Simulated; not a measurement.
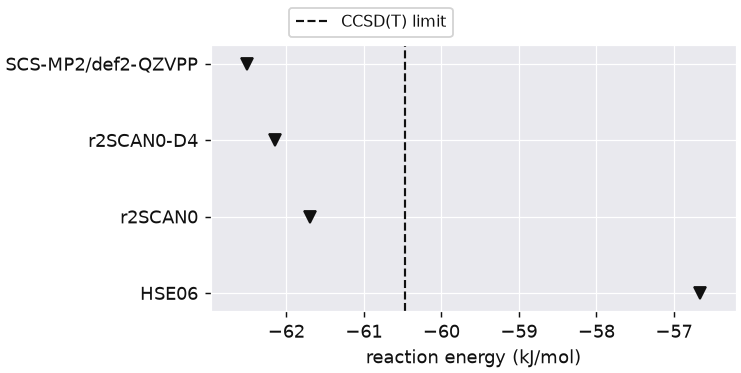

Electronic reaction energy of Si₂NH₄F₃ (F[SiH2]N[SiH](F)F) + SiH₄O₃ (O[SiH](O)O) → Si₂H₄O₃F₂ (O[SiH](O)O[SiH](F)F) + SiNH₄F (N[SiH2]F) (SMILES in brackets) at several levels (functionals in def2-TZVPP unless a basis is named), isolated molecules at PBE0-D4 triple-zeta geometries, minima by their frequencies, no zero-point or thermal terms. The line is frozen-core CCSD(T) at the basis limit (MP2 extrapolated from triple and quadruple zeta, plus CCSD(T) less MP2 in a smaller set). No dispersion term is added to r2SCAN0 and HSE06. The distance of SCS-MP2/def2-QZVPP to the limit includes basis error.

> What do zero-point energy and temperature add?

Zero-point change 1.2 kJ/mol; at 298.15 K and 1 bar the CCSD(T) limit plus thermal terms gives an enthalpy of reaction of −58.9 and a free energy of −61.3 kJ/mol (harmonic PBE0-D4 modes, ideal gas).

> Give the values.

```tsv
level	kJ/mol	less CCSD(T) limit
SCS-MP2/def2-QZVPP	−62.5	−2.0
r2SCAN0-D4	−62.1	−1.7
r2SCAN0	−61.7	−1.2
HSE06	−56.7	3.8
CCSD(T) limit	−60.5	0.0
```

Caveats: one conformer of each flexible molecule.
